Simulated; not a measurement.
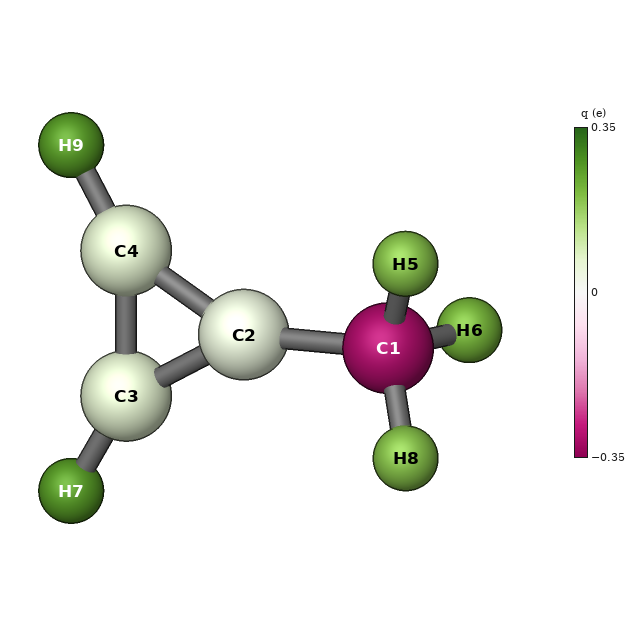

Atoms are coloured by their Mulliken charges. State: charge +1, singlet. The geometry was computed by an optimisation with PBE0-D4/def2-TZVP. No frequency run is at hand to confirm it as a minimum. Method: RKS PBE0-D4/def2-TZVP.

List the Mulliken charges.

```tsv
atom	value (e)
C1	−0.31
C2	0.04
C3	0.06
C4	0.06
H5	0.20
H6	0.22
H7	0.26
H8	0.20
H9	0.26
```

Mulliken values depend strongly on the basis set and can even reverse the polarity of a bond.

Timing: the PBE0-D4/def2-TZVP run behind this (9 atoms in its input) took 43 s (wall time) on 2 threads of Arm Neoverse V1. The host was shared, so the time is rough. The program was a development build.
